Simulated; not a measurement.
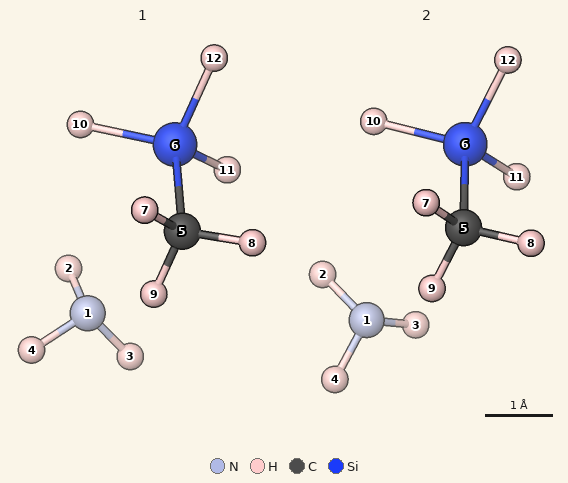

Two geometries of CH₉NSi, drawn at one scale. One is the start of a relaxation, the other its converged end. The picture is a ball-and-stick view, seen from a free direction.

Level of theory: RKS PBE0-D4/def2-TZVP. Set-up: force threshold 0.005 eV/Å; at most 200 steps.

Q: Which of the two is the end point?

A: Structure 2 is the relaxed one. H2 moves most after the best rigid fit: 0.58 Å. By element the largest moves are H 0.58 Å, N 0.13 Å, Si 0.09 Å, C 0.07 Å. Near-neighbour distances that change, for instance: C5–Si6 1.888 → 1.866 Å, Si6–H10 1.506 → 1.489 Å, C5–H7 1.109 → 1.092 Å, N1–H2 1.029 → 1.013 Å. Over 31 accepted moves (39 points after the start) the energy falls by 4.80 kJ/mol. Largest force component: 0.8 eV/Å at the start, 0.0032 eV/Å at the end. The line search rejected the trial steps at points 8, 10, 11, 14, 21, 22, 28, 29 of the run, counted from 0. The forces were under the threshold at step 6 (counted from 0), but the run went on from there. The run took 23 s on 4 threads of AMD EPYC 9R45 96-Core, with other jobs on the host.

Limits of the set-up: the start holds two separate molecules, 2.7 Å apart at their closest, whose relative position is a soft coordinate.
